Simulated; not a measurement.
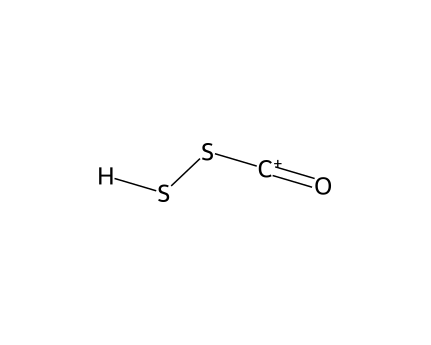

The drawing above gives the connectivity. Charge +1, singlet. The geometry was computed by an optimisation with PBE0-D4/def2-TZVP. No frequency run is at hand to confirm it as a minimum.

Describe the 3D structure.

It has 5 atoms: 1 carbon, 1 hydrogen, 1 oxygen and 2 sulfur (CHOS₂⁺). SMILES: `O=[C+]SS`. This geometry has C1 symmetry. Coordination: 1 C linear; 2 S bent.

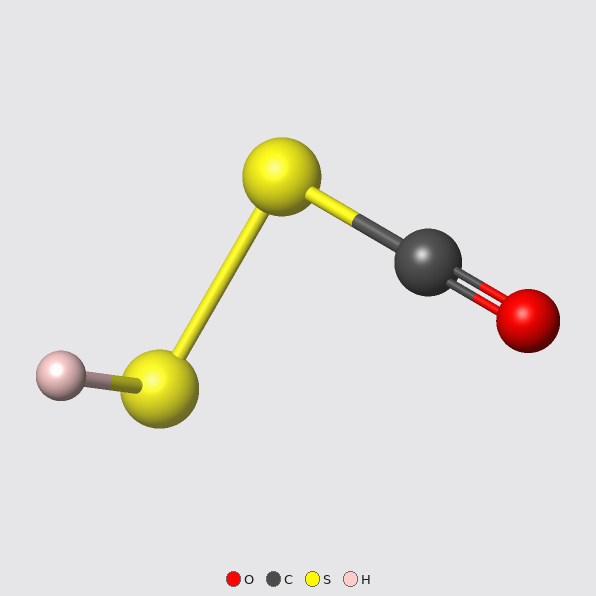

The PBE0-D4/def2-TZVP relaxation behind this (5 atoms in its input) took 18 s of wall time on 2 threads of Arm Neoverse V2. The host was shared, so the time is rough. The program was a development build.
